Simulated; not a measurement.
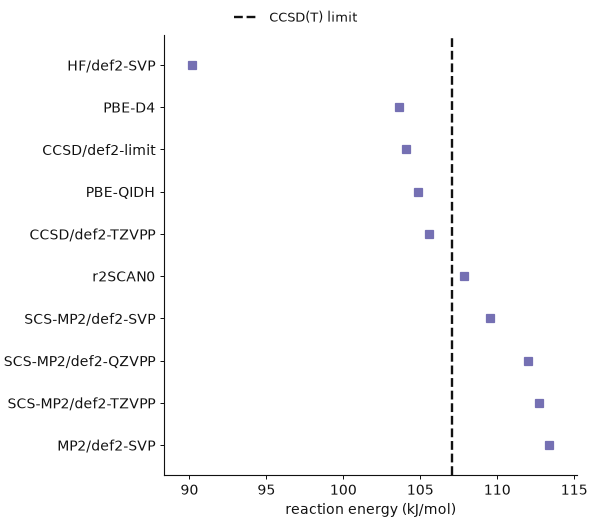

Electronic reaction energy of C₂H₄AlFO ([OH][Al]1[CH2][CH]1F) + H₂ ([H][H]) → C₂H₄AlF (F[CH]1[CH2][AlH]1) + H₂O (O) (SMILES in brackets) at several levels (functionals in def2-TZVPP unless a basis is named), isolated molecules at PBE0-D4 triple-zeta geometries, minima by their frequencies, no zero-point or thermal terms. The line is frozen-core CCSD(T) at the basis limit (MP2 extrapolated from triple and quadruple zeta, plus CCSD(T) less MP2 in a smaller set). PBE-QIDH holds a correlation term that converges slowly with the basis, so part of the distance to the limit is basis error. No dispersion term is added to PBE-QIDH and r2SCAN0. The distance of HF/def2-SVP, CCSD/def2-TZVPP, SCS-MP2/def2-SVP, SCS-MP2/def2-QZVPP, SCS-MP2/def2-TZVPP and MP2/def2-SVP to the limit includes basis error.

**What do zero-point energy and temperature add?**

Zero-point change 10.6 kJ/mol; at 298.15 K and 1 bar the CCSD(T) limit plus thermal terms gives an enthalpy of reaction of 115.4 and a free energy of 107.4 kJ/mol (harmonic PBE0-D4 modes, ideal gas).

**Which level comes closest to the line (CCSD(T) limit), and which misses most?**

Closest r2SCAN0 (107.9 kJ/mol), against 107.1 kJ/mol; farthest HF/def2-SVP (90.2 kJ/mol).
